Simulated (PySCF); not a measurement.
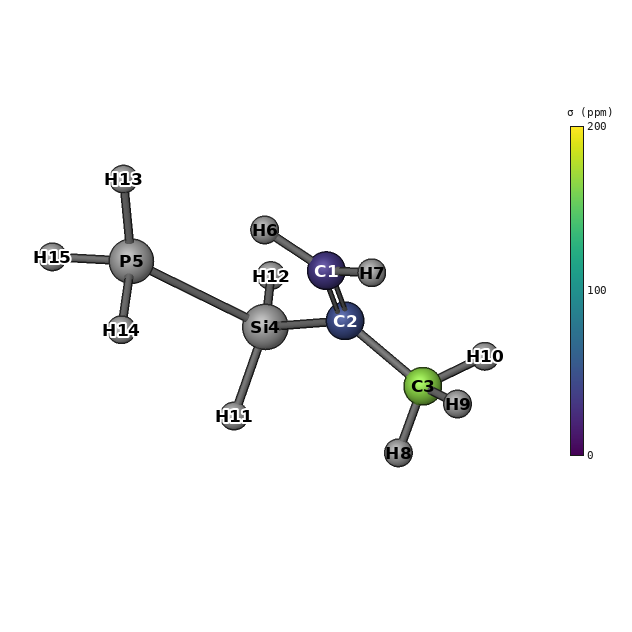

Atoms are coloured by their isotropic NMR shieldings (C only, the others grey). State: charge +1, singlet. Geometry: a frame of a GFN2-xTB molecular-dynamics simulation, not a minimum. Properties computed with GIAO PBE0/pcSseg-1 NMR shielding, non-relativistic, gas phase (PySCF 2.14.0).

Give the isotropic NMR shieldings of the C atoms atom by atom.

```tsv
atom	σ (ppm)
C1	32.6
C2	46.6
C3	164.9
```

The PBE0/pcSseg-1 NMR shielding run behind this (15 atoms in its input) took 41 s (wall time) on one thread (processor not recorded).
